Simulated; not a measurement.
# Si/GaP/CoSi2: a contact from a semiconductor to a metal, part 5 of 6

Is Si/GaP/CoSi2 a contact for electrons or for holes? The semiconductor is Si diamond(111), undoped, with its far face capped by hydrogen, and the metal is CoSi2 fluorite(111) turned by 180 degrees (type B), with GaP zinc blende(111) between them (whole bilayers). After relaxation the nearest pair at the metal is Si–Ga at 2.48 Å, along the normal. The common net has a side of 3.896 Å, which strains the semiconductor by +0.7 %, the layer between by +0.0 % and the metal by +2.8 %, against typed lattice constants near PBE's. The first steps treat the bulk crystals alone.

PBE DFT, plane waves, PAW files (the session's first sound run).

So far. Step 4 (Relaxing the interfaces): The largest force component on a free atom ends at 0.0072 eV/Å. At one or more of this run's solves the program warned of density in the dipole ramp over its bound, where dipole, forces and levels can be off. Step 5 (T(E) from the semiconductor into the metal, atomic …): The semiconductor's channels close between -0.40 and +0.20 eV.

### 6. T(E) from the semiconductor into the metal, atomic planes in the barrier 6, gap between the electrodes 11.94 Å

Level of this step: PBE DFT, plane waves, PAW files; ballistic transmission by layer matching between semi-infinite leads.

System of this step: Si/GaP/CoSi2. The cell holds 54 atoms: 38 Si, 3 P, 3 Ga, 9 Co and 1 H. Cell: a = 3.896 Å, b = 3.896 Å, c = 96.070 Å, α = 90.0°, β = 90.0°, γ = 120.0°. Regions: left electrode, 20 atoms (20 Si); barrier, 6 atoms (3 P and 3 Ga); right electrode, 27 atoms (18 Si and 9 Co). Vacuum lies along c.

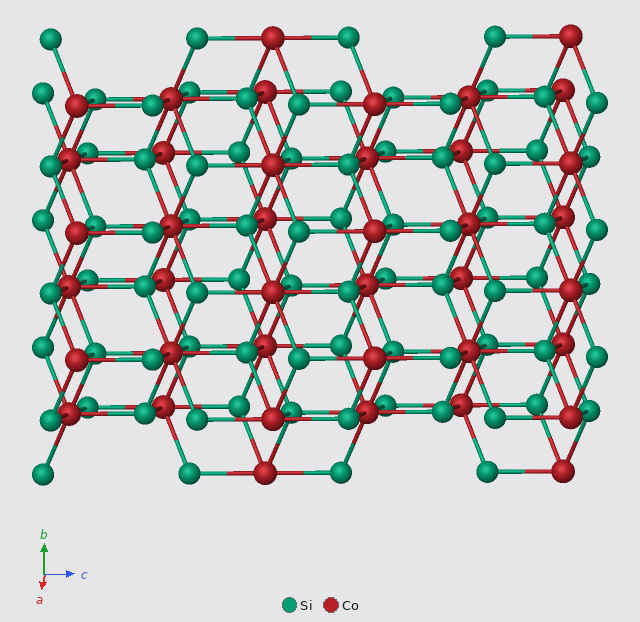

The cell of this step (silicon teal, phosphorus orange, gallium purple, cobalt red, hydrogen green). Drawn is a stretch of 17 Å of the 68 Å that the atoms span along c, seen along the normal of the bc plane, with neighbouring cells across it.

A thicker layer between them.

Contents of input.yaml:

```yaml
crystal:
  lattice:
    - [3.896, 0.0, 0.0]
    - [-1.948, 3.3740349731, 0.0]
    - [0.0, 0.0, 96.0704755163]
  atoms:
    - { symbol: Si, position: [0.66666667, 0.33333333, 0.1613398905] }
    - { symbol: Si, position: [0.0, 0.0, 0.1694525579] }
    - { symbol: Si, position: [0.0, 0.0, 0.1941191369] }
    - { symbol: Si, position: [0.33333333, 0.66666667, 0.2022318043] }
    - { symbol: Si, position: [0.33333333, 0.66666667, 0.2268983833] }
    - { symbol: Si, position: [0.66666667, 0.33333333, 0.2350110507] }
    - { symbol: Si, position: [0.66666667, 0.33333333, 0.2596776298] }
    - { symbol: Si, position: [0.0, 0.0, 0.2677902972] }
    - { symbol: Si, position: [0.0, 0.0, 0.2924568762] }
    - { symbol: Si, position: [0.33333333, 0.66666667, 0.3005695436] }
    - { symbol: Si, position: [0.33333333, 0.66666667, 0.3252361226] }
    - { symbol: Si, position: [0.66666667, 0.33333333, 0.33334879] }
    - { symbol: Si, position: [0.66666667, 0.33333333, 0.358015369] }
    - { symbol: Si, position: [0.0, 0.0, 0.3661280364] }
    - { symbol: Si, position: [0.0, 0.0, 0.3907946154] }
    - { symbol: Si, position: [0.33333333, 0.66666667, 0.3989072829] }
    - { symbol: Si, position: [0.33333333, 0.66666667, 0.4235738619] }
    - { symbol: Si, position: [0.66666667, 0.33333333, 0.4316865293] }
    - { symbol: Si, position: [0.66666667, 0.33333333, 0.4563150419] }
    - { symbol: Si, position: [0.0, 0.0, 0.4640646675] }
    - { symbol: P, position: [0.0, 0.0, 0.4878416916] }
    - { symbol: Ga, position: [0.33333333, 0.66666667, 0.4963314258] }
    - { symbol: P, position: [0.33333333, 0.66666667, 0.5208537312] }
    - { symbol: Ga, position: [0.66666667, 0.33333333, 0.5293783627] }
    - { symbol: P, position: [0.66666667, 0.33333333, 0.5539541825] }
    - { symbol: Ga, position: [0.0, 0.0, 0.5625825466] }
    - { symbol: Si, position: [0.0, 0.0, 0.5883806621] }
    - { symbol: Co, position: [0.66666667, 0.33333333, 0.5946089485] }
    - { symbol: Si, position: [0.33333333, 0.66666667, 0.6010955918] }
    - { symbol: Si, position: [0.66666667, 0.33333333, 0.6177158554] }
    - { symbol: Co, position: [0.33333333, 0.66666667, 0.6252293521] }
    - { symbol: Si, position: [0.0, 0.0, 0.6327428487] }
    - { symbol: Si, position: [0.33333333, 0.66666667, 0.6493631123] }
    - { symbol: Co, position: [0.0, 0.0, 0.656876609] }
    - { symbol: Si, position: [0.66666667, 0.33333333, 0.6643901057] }
    - { symbol: Si, position: [0.0, 0.0, 0.6810103693] }
    - { symbol: Co, position: [0.66666667, 0.33333333, 0.6885238659] }
    - { symbol: Si, position: [0.33333333, 0.66666667, 0.6960373626] }
    - { symbol: Si, position: [0.66666667, 0.33333333, 0.7126576262] }
    - { symbol: Co, position: [0.33333333, 0.66666667, 0.7201711229] }
    - { symbol: Si, position: [0.0, 0.0, 0.7276846195] }
    - { symbol: Si, position: [0.33333333, 0.66666667, 0.7443048832] }
    - { symbol: Co, position: [0.0, 0.0, 0.7518183798] }
    - { symbol: Si, position: [0.66666667, 0.33333333, 0.7593318765] }
    - { symbol: Si, position: [0.0, 0.0, 0.7759521401] }
    - { symbol: Co, position: [0.66666667, 0.33333333, 0.7834656368] }
    - { symbol: Si, position: [0.33333333, 0.66666667, 0.7909791334] }
    - { symbol: Si, position: [0.66666667, 0.33333333, 0.807599397] }
    - { symbol: Co, position: [0.33333333, 0.66666667, 0.8151128937] }
    - { symbol: Si, position: [0.0, 0.0, 0.8226263904] }
    - { symbol: Si, position: [0.33333333, 0.66666667, 0.839246654] }
    - { symbol: Co, position: [0.0, 0.0, 0.8467601506] }
    - { symbol: Si, position: [0.66666667, 0.33333333, 0.8542736473] }
    - { symbol: H, position: [0.66666667, 0.33333333, 0.1457263527] }
kpoints:
  mp_grid: { grid: [8, 8, 1] }
scf:
  occupations: { method: fermi_dirac, width: 0.1 }
  max_iter: 150
hamiltonian:
  xc: pbe
efield:
  axis: 3
  dipole_correction: true
output:
  transmission:
    kmesh: [12, 12]
    e_range: [-2.5, 2.5]
    de: 0.05
    leads: [[8, 10], [39, 42]]
  dos: { projected: true, e_range: [-6, 5], de: 0.05 }
  write_potential: true
  write_density: true
  volumetric_format: npy
```

Launch:

```console
$ dft run input.yaml --threads 8 --pin off --max-ram 24576MiB --backend cpu --events-out ev --progress --plain --runs-dir out
```

Numbers of over 12 decimals in the logs are rounded to 6 here.

What it wrote:

```text
[...]
Crystal: 54 atoms, lattice volume = 1262.869 Å³
Basis set: ecut = 420 eV, 24981 PW (Γ)
Bands: 234, of which v1, the nominal top of the filled ones, is band 180 counted from 1 (179 counted from 0)
Symmetry: 6 space group operations
[...]
k-points: 10 of 64 (time reversal used)
[...]
SCF iter   1: F=—  HF=-83940.889493 eV  |F-HF|=—  |Δ(HF+E_count)|=         —  Δρ=6.34e-3  dr2=1.39e1  ethr=1.77e-3  p=-0.073 e·Å  D=-1.05e-2 V/Å  ΔV_dip=1.01 eV  dr2_dipole=2.52e0  V_vac-E_F(+/−)=4.61/3.60 eV  ⟨swp⟩=9.1  Hψ=12574  notcnv=0  defer=78
[...]
SCF iter  14: F=-83940.793731 eV  HF=-83940.793731 eV  |F-HF|=7.36e-8  |Δ(HF+E_count)|=   4.02e-7  Δρ=7.16e-7  dr2=1.77e-8  ethr=2.78e-11  p=-0.050 e·Å  D=-7.20e-3 V/Å  ΔV_dip=0.69 eV  dr2_dipole=2.71e-10  V_vac-E_F(+/−)=4.96/4.27 eV  ⟨swp⟩=2.7  Hψ=4354  notcnv=0
SCF 1 converged in 14 iterations: F = -83940.793731 eV  dr2 = 1.77e-8
[...]
transmission: 149 of 1444 steps passed
transmission: 301 of 1444 steps passed
[...]
transmission: 1444 of 1444 steps passed
[...]
SCF converged after 14 iterations
Free energy (F): -83940.793731 eV
[...]
Internal energy: -83940.397197 eV  (E = F + TS)
E sigma→0 (E₀):  -83940.595464 eV
Entropy (-TS):   -0.396534 eV (-7.343 meV/atom)
Fermi energy:    5.032552 eV
Dipole field:    D = -0.007191 V/Å  (p = -0.050188 e·Å, saw-weighted, corrected)
Work function:   Φ+ = 4.9568 eV   Φ− = 4.2660 eV
[...]
--- Band table (eV; the first three rows and the last of 10) ---
  k-point 0: bands = [... 176 lower, 5.8986, 5.9431, 6.0167, 6.1007, 6.1887, 6.1887, 6.1998, 6.2922, ... 50 higher]
  k-point 1: bands = [... 176 lower, 5.8029, 5.9681, 6.0797, 6.0951, 6.2391, 6.4109, 6.4492, 6.4667, ... 50 higher]
  k-point 2: bands = [... 176 lower, 4.9066, 5.0131, 5.2093, 5.5187, 5.5496, 5.6029, 5.7981, 5.7998, ... 50 higher]
  k-point 9: bands = [... 176 lower, 4.2731, 4.3766, 4.4957, 4.5900, 4.6058, 4.6334, 4.6442, 5.1303, ... 50 higher]
--- Transmission ---
  basis      : 121 plane waves across, 76 finite elements along
  points     : 19, standing for a mesh of 12 x 12
[...]
channels       : 0.000000e0 a spin
[...]
slowest decay  : 0.0916 /Å at (0.0000, 0.0000)
[...]
channels       : 1.354167e0 a spin
[...]
slowest decay  : 0.1416 /Å at (0.5000, 0.0000)
  junction   : crystal 0 to crystal 1, 29.67 to 67.67 Å
    transmission   : 0.000000e0 a spin
[...]
```

Run time: 4 min. Hardware: 8 threads of Arm Neoverse V2, shared host; peak memory 11 GiB; 30 min of CPU time.

This step gave:

- free energy: -83940.7937 eV
- Fermi energy: 5.033 eV
- potential step in the lower lead: 30.5 meV
- potential step in the upper lead: 8.5 meV
- work function, lower face: 4.266 eV
- dipole along the normal: -0.05019 e·Å
- dipole field: -0.007191 V/Å

One spin. Table of transmission, zone mean by energy, zero at the Fermi level:

```csv
energy (eV),"transmission, zone mean"
-2.5000,0.371
-2.2500,0.450
-2.0000,0.366
-1.7500,0.247
-1.5000,0.188
-1.2500,0.0223
-1.0000,0.00694
-0.7500,0.00201
-0.5000,3.4e-4
-0.2500,0
0.0000,0
0.2500,0
0.5000,0.00138
0.7500,0.00577
1.0000,0.00975
1.2500,0.0412
1.5000,0.178
1.7500,0.205
2.0000,0.340
2.2500,0.542
2.5000,0.781
```

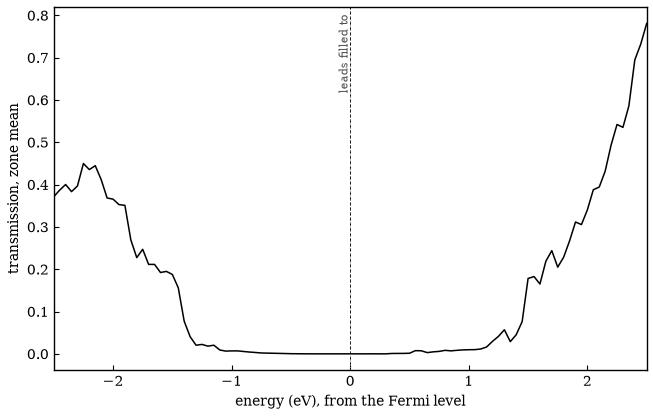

Transmission, zone mean, plotted against energy.

One spin. Table of open channels, zone mean by energy, zero at the Fermi level:

```csv
energy (eV),lower lead,upper lead
-2.5000,1.76,1.27
-2.2500,1.59,1.23
-2.0000,1.55,1.42
-1.7500,1.34,1.94
-1.5000,0.938,1.94
-1.2500,0.646,1.49
-1.0000,0.354,1.63
-0.7500,0.146,1.88
-0.5000,0.0625,1.79
-0.2500,0,1.62
0.0000,0,1.35
0.2500,0.0417,1.15
0.5000,0.208,0.986
0.7500,0.5,0.722
1.0000,0.757,0.597
1.2500,1.19,0.569
1.5000,1.65,0.882
1.7500,1.90,0.965
2.0000,2.24,1.34
2.2500,1.91,1.58
2.5000,1.87,1.83
```

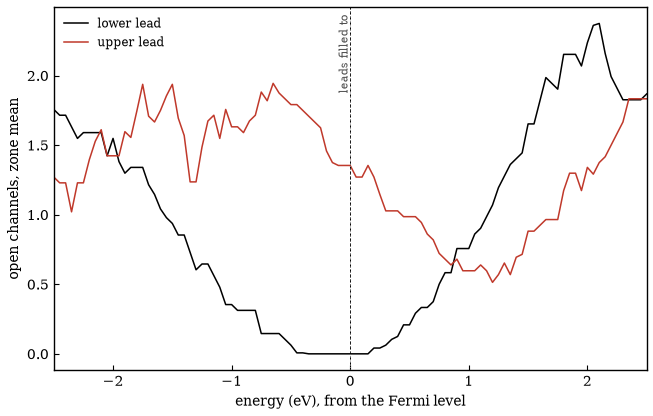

Open channels, zone mean, plotted against energy.

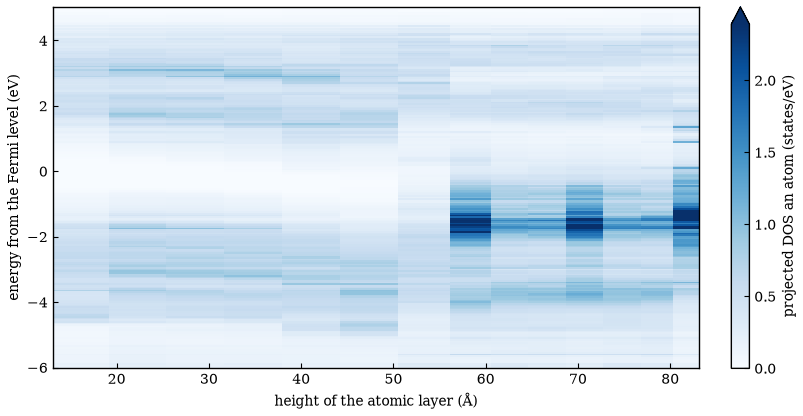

Projected DOS an atom over height of the atomic layer and energy from the Fermi level. Layers: H Si Si Si Si Si Si Si Si Si Si Si Si Si Si Si Si Si Si Si Si P Ga P Ga P Ga Si Co Si Si Co Si Si Co Si Si Co Si Si Co Si Si Co Si Si Co Si Si Co Si Si Co Si; projections on atoms miss part of the total, and the computed bands can run out at the top of the range; a column is the mean of 4 neighbouring layers, the last of those left over.

The semiconductor's channels close between -0.40 and +0.20 eV. In the worse lead the potential repeats within 30 meV, which the program flags as too much for a lead, so the lead is short or a field runs through it.

### 7. T(E) from the semiconductor into the metal, atomic planes in the barrier 8, gap between the electrodes 15.12 Å

System of this step: Si/GaP/CoSi2. The cell holds 56 atoms: 38 Si, 4 P, 4 Ga, 9 Co and 1 H. Cell: a = 3.896 Å, b = 3.896 Å, c = 99.250 Å, α = 90.0°, β = 90.0°, γ = 120.0°. Regions: left electrode, 20 atoms (20 Si); barrier, 8 atoms (4 P and 4 Ga); right electrode, 27 atoms (18 Si and 9 Co). Vacuum lies along c.

A thicker layer between them.

Contents of input.yaml:

```yaml
crystal:
  lattice:
    - [3.896, 0.0, 0.0]
    - [-1.948, 3.3740349731, 0.0]
    - [0.0, 0.0, 99.250451613]
  atoms:
    - { symbol: Si, position: [0.66666667, 0.33333333, 0.156170574] }
    - { symbol: Si, position: [0.0, 0.0, 0.1640233122] }
    - { symbol: Si, position: [0.0, 0.0, 0.1878995761] }
    - { symbol: Si, position: [0.33333333, 0.66666667, 0.1957523144] }
    - { symbol: Si, position: [0.33333333, 0.66666667, 0.2196285783] }
    - { symbol: Si, position: [0.66666667, 0.33333333, 0.2274813165] }
    - { symbol: Si, position: [0.66666667, 0.33333333, 0.2513575804] }
    - { symbol: Si, position: [0.0, 0.0, 0.2592103186] }
    - { symbol: Si, position: [0.0, 0.0, 0.2830865825] }
    - { symbol: Si, position: [0.33333333, 0.66666667, 0.2909393208] }
    - { symbol: Si, position: [0.33333333, 0.66666667, 0.3148155847] }
    - { symbol: Si, position: [0.66666667, 0.33333333, 0.3226683229] }
    - { symbol: Si, position: [0.66666667, 0.33333333, 0.3465445868] }
    - { symbol: Si, position: [0.0, 0.0, 0.354397325] }
    - { symbol: Si, position: [0.0, 0.0, 0.3782735889] }
    - { symbol: Si, position: [0.33333333, 0.66666667, 0.3861263272] }
    - { symbol: Si, position: [0.33333333, 0.66666667, 0.4100025911] }
    - { symbol: Si, position: [0.66666667, 0.33333333, 0.4178553293] }
    - { symbol: Si, position: [0.66666667, 0.33333333, 0.4416947464] }
    - { symbol: Si, position: [0.0, 0.0, 0.4491960747] }
    - { symbol: P, position: [0.0, 0.0, 0.472211285] }
    - { symbol: Ga, position: [0.33333333, 0.66666667, 0.4804290087] }
    - { symbol: P, position: [0.33333333, 0.66666667, 0.5041656216] }
    - { symbol: Ga, position: [0.66666667, 0.33333333, 0.5124171246] }
    - { symbol: P, position: [0.66666667, 0.33333333, 0.5362055372] }
    - { symbol: Ga, position: [0.0, 0.0, 0.5444570403] }
    - { symbol: P, position: [0.0, 0.0, 0.5682454529] }
    - { symbol: Ga, position: [0.33333333, 0.66666667, 0.5765973649] }
    - { symbol: Si, position: [0.33333333, 0.66666667, 0.6015689109] }
    - { symbol: Co, position: [0.0, 0.0, 0.6075976436] }
    - { symbol: Si, position: [0.66666667, 0.33333333, 0.6138764554] }
    - { symbol: Si, position: [0.0, 0.0, 0.6299642071] }
    - { symbol: Co, position: [0.66666667, 0.33333333, 0.637236972] }
    - { symbol: Si, position: [0.33333333, 0.66666667, 0.6445097369] }
    - { symbol: Si, position: [0.66666667, 0.33333333, 0.6605974886] }
    - { symbol: Co, position: [0.33333333, 0.66666667, 0.6678702535] }
    - { symbol: Si, position: [0.0, 0.0, 0.6751430184] }
    - { symbol: Si, position: [0.33333333, 0.66666667, 0.6912307701] }
    - { symbol: Co, position: [0.0, 0.0, 0.698503535] }
    - { symbol: Si, position: [0.66666667, 0.33333333, 0.7057762999] }
    - { symbol: Si, position: [0.0, 0.0, 0.7218640516] }
    - { symbol: Co, position: [0.66666667, 0.33333333, 0.7291368165] }
    - { symbol: Si, position: [0.33333333, 0.66666667, 0.7364095814] }
    - { symbol: Si, position: [0.66666667, 0.33333333, 0.7524973331] }
    - { symbol: Co, position: [0.33333333, 0.66666667, 0.759770098] }
    - { symbol: Si, position: [0.0, 0.0, 0.7670428629] }
    - { symbol: Si, position: [0.33333333, 0.66666667, 0.7831306146] }
    - { symbol: Co, position: [0.0, 0.0, 0.7904033795] }
    - { symbol: Si, position: [0.66666667, 0.33333333, 0.7976761443] }
    - { symbol: Si, position: [0.0, 0.0, 0.8137638961] }
    - { symbol: Co, position: [0.66666667, 0.33333333, 0.821036661] }
    - { symbol: Si, position: [0.33333333, 0.66666667, 0.8283094258] }
    - { symbol: Si, position: [0.66666667, 0.33333333, 0.8443971776] }
    - { symbol: Co, position: [0.33333333, 0.66666667, 0.8516699425] }
    - { symbol: Si, position: [0.0, 0.0, 0.8589427073] }
    - { symbol: H, position: [0.66666667, 0.33333333, 0.1410572927] }
kpoints:
  mp_grid: { grid: [8, 8, 1] }
scf:
  occupations: { method: fermi_dirac, width: 0.1 }
  max_iter: 150
hamiltonian:
  xc: pbe
efield:
  axis: 3
  dipole_correction: true
output:
  transmission:
    kmesh: [12, 12]
    e_range: [-2.5, 2.5]
    de: 0.05
    leads: [[8, 10], [41, 44]]
  dos: { projected: true, e_range: [-6, 5], de: 0.05 }
  write_potential: true
  write_density: true
  volumetric_format: npy
```

What it wrote:

```text
[...]
Crystal: 56 atoms, lattice volume = 1304.671 Å³
Basis set: ecut = 420 eV, 25831 PW (Γ)
Bands: 245, of which v1, the nominal top of the filled ones, is band 189 counted from 1 (188 counted from 0)
Symmetry: 6 space group operations
[...]
k-points: 10 of 64 (time reversal used)
[...]
points     : 19, standing for a mesh of 12 x 12
[...]
channels       : 0.000000e0 a spin
[...]
slowest decay  : 0.0919 /Å at (0.0000, 0.0000)
[...]
channels       : 1.354167e0 a spin
[...]
slowest decay  : 0.1415 /Å at (0.5000, 0.0000)
  junction   : crystal 0 to crystal 1, 29.67 to 70.85 Å
    transmission   : 0.000000e0 a spin
[...]
[key lines of the parts left out:]
SCF converged after 14 iterations
Free energy (F): -88480.332908 eV
Fermi energy:    5.117301 eV
Dipole field:    D = -0.006974 V/Å  (p = -0.050283 e·Å, saw-weighted, corrected)
Work function:   Φ+ = 4.9560 eV   Φ− = 4.2639 eV
```

Elapsed: 4.3 min, on 8 threads; peak memory 11 GiB; 32 min of CPU time.

The semiconductor's channels close between -0.40 and +0.20 eV. In the worse lead the potential repeats within 32 meV, which the program flags as too much for a lead, so the lead is short or a field runs through it.

### 8. The series together

Times are for 8 threads of Arm Neoverse V2, shared host. Results by setting:

```csv
no.,gap between the electrodes (Å),potential step in the lower lead (meV),time,memory (GiB)
1,8.76,27.3,3.2 min,9.9
2,11.94,30.5,4 min,11
3,15.12,31.5,4.3 min,11
```

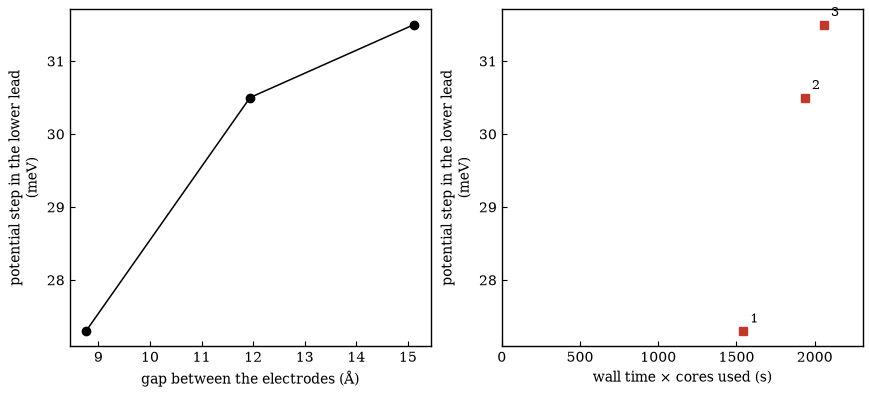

The series as plots; the last panel sets the first result against cost, with the runs numbered as in the table.

The runs together. The transmission, zone mean by energy, zero at the Fermi level:

```csv
energy (eV),8.76,11.94,15.12
-2.5000,0.469,0.371,0.401
-2.3000,0.563,0.397,0.330
-2.2500,0.509,0.450,0.378
-2.0000,0.365,0.366,0.259
-1.7500,0.248,0.247,0.280
-1.5000,0.261,0.188,0.148
-1.2500,0.0433,0.0223,0.00701
-1.0000,0.0172,0.00694,0.00349
-0.7500,0.00477,0.00201,9.7e-4
-0.5000,8.9e-4,3.4e-4,1.5e-4
-0.2500,0,0,0
0.0000,0,0,0
0.2500,0,0,0
0.5000,0.00531,0.00138,0.00115
0.7500,0.0115,0.00577,0.00319
1.0000,0.0375,0.00975,0.00490
1.2500,0.0704,0.0412,0.0693
1.5000,0.0957,0.178,0.0995
1.6500,0.328,0.219,0.229
1.7500,0.212,0.205,0.167
2.0000,0.394,0.340,0.231
2.2500,0.624,0.542,0.529
2.5000,0.762,0.781,0.755
```

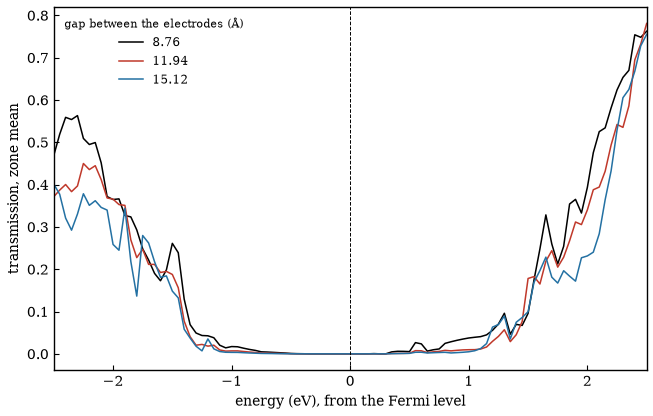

Transmission, zone mean against energy.

[end of part 5 of 6]

[Logs are printed without paths, hosts, clocks, repeated set-up lines and the standing remarks that a program may print on its own settings, such as how far it seeks lower states.]

[Hosts, paths, dates, database ids (printed as entryN), source tags and the programs' standing remarks are cut or masked in the printed files.]
